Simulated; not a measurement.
The Np⁶⁷⁺ ion in the configuration [Ar] 3d8 (high spin). Method: scalar-relativistic Kohn-Sham, r2SCAN, spin-polarised, spherical densities, finite nucleus; computed with the in-house radial solver.

```
Z 93
configuration [Ar] 3d8
relativity scalar-relativistic
functional r2scan,r2scan
spin polarised
nucleus finite rms 5.7436 fm
c 137.035999084
```

Wanted: the radial spin density.

The curve integrates to 2 unpaired electrons, held by 3d (+2). Its largest value, 16.7 electrons/bohr, lies near r = 0.11 bohr. Regions of the opposite sign are negligible.

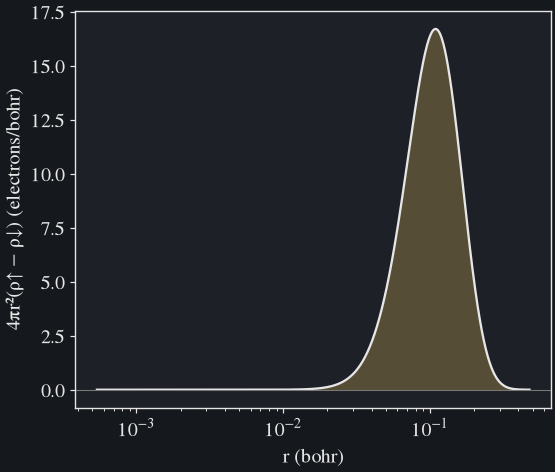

Time and hardware: the run behind this took 0.13 s on one thread (processor not recorded).
